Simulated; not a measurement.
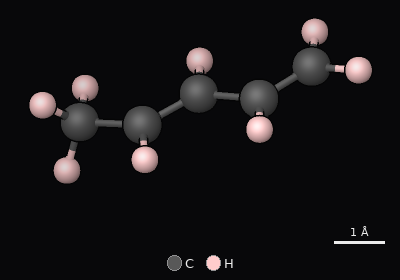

Starting structure of C5H8 (coarse preliminary run). A ball-and-stick model, seen from a free direction.

The start comes from a force field.

All numbers below come from an electronic-structure code, RKS PBE-D4/def2-SVP.

The input:
```yaml
crystal:
  periodic: [false, false, false]
  atoms:
    - {symbol: C, position_ang: [-1.116800, 1.952400, 1.289300]}
    - {symbol: C, position_ang: [-1.149300, 0.853500, 0.578100]}
    - {symbol: C, position_ang: [0.042500, 0.229200, 0.121600]}
    - {symbol: C, position_ang: [0.165600, -0.905500, -0.568200]}
    - {symbol: C, position_ang: [1.344600, -1.592100, -1.051600]}
    - {symbol: H, position_ang: [-2.108300, 2.450500, 1.589200]}
    - {symbol: H, position_ang: [-0.229600, 2.524000, 1.558100]}
    - {symbol: H, position_ang: [-2.049200, 0.390100, 0.322400]}
    - {symbol: H, position_ang: [1.016600, 0.735400, 0.432400]}
    - {symbol: H, position_ang: [-0.838200, -1.412200, -0.800100]}
    - {symbol: H, position_ang: [1.323400, -1.667600, -2.104000]}
    - {symbol: H, position_ang: [1.426000, -2.584700, -0.595600]}
    - {symbol: H, position_ang: [2.193300, -1.007900, -0.756800]}
basis:
  gaussian: {orbitals: def2-SVP}
hamiltonian: {xc: pbe, dispersion: d4}
relax: {f_tol: 0.03, max_steps: 200}
```

> Predict the outcome.

The atom that moves furthest after the best rigid fit is C1 (0.11 Å). Largest moves by element: C 0.11 Å, H 0.09 Å. Among the contacts that change: C2–H8 1.044 → 1.106 Å, C5–H11 1.055 → 1.112 Å, C1–H6 1.149 → 1.100 Å, C4–C5 1.447 → 1.495 Å. Bond angles that change, for instance: C2–C1–H7 126.5° → 121.3°, C3–C4–C5 130.7° → 125.5°, C4–C5–H13 107.1° → 111.9°. Over 5 accepted moves (6 points after the start) the energy falls by 0.470 eV. Largest force component: 3.2 eV/Å at the start, 0.012 eV/Å at the end. The line search rejected the trial step at point 2 of the run, counted from 0. The run took of the order of 28 core-seconds on a shared host.

History of the run:

| step | E − E(0), eV | largest force component, eV/Å | note |
| --- | --- | --- | --- |
| 0 | 0.0000 | 3.2160 |  |
| 1 | -0.3964 | 1.4330 |  |
| 2 | -0.3881 | 1.5240 | rejected |
| 3 | -0.4605 | 0.1924 |  |
| 4 | -0.4698 | 0.1003 |  |
| 5 | -0.4700 | 0.0871 |  |
| 6 | -0.4703 | 0.0122 |  |

The structure at the end:

```xyz
13

C    -1.1832    2.0331    1.3057
C    -1.1367    0.8809    0.5978
C     0.0833    0.2345    0.1429
C     0.1198   -0.9205   -0.5672
C     1.3591   -1.6045   -1.0476
H    -2.1390    2.4753    1.6245
H    -0.2618    2.5682    1.5893
H    -2.0843    0.3751    0.3363
H     1.0362    0.7330    0.4025
H    -0.8428   -1.4060   -0.8170
H     1.3553   -1.7201   -2.1539
H     1.4395   -2.6347   -0.6350
H     2.2751   -1.0491   -0.7635
```

After the run, drawn alike:

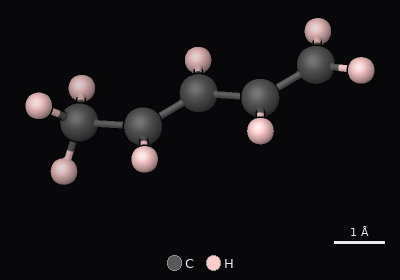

Hardware: 4 threads of Arm Neoverse V1. The machine was shared with other jobs. The program was a development build.
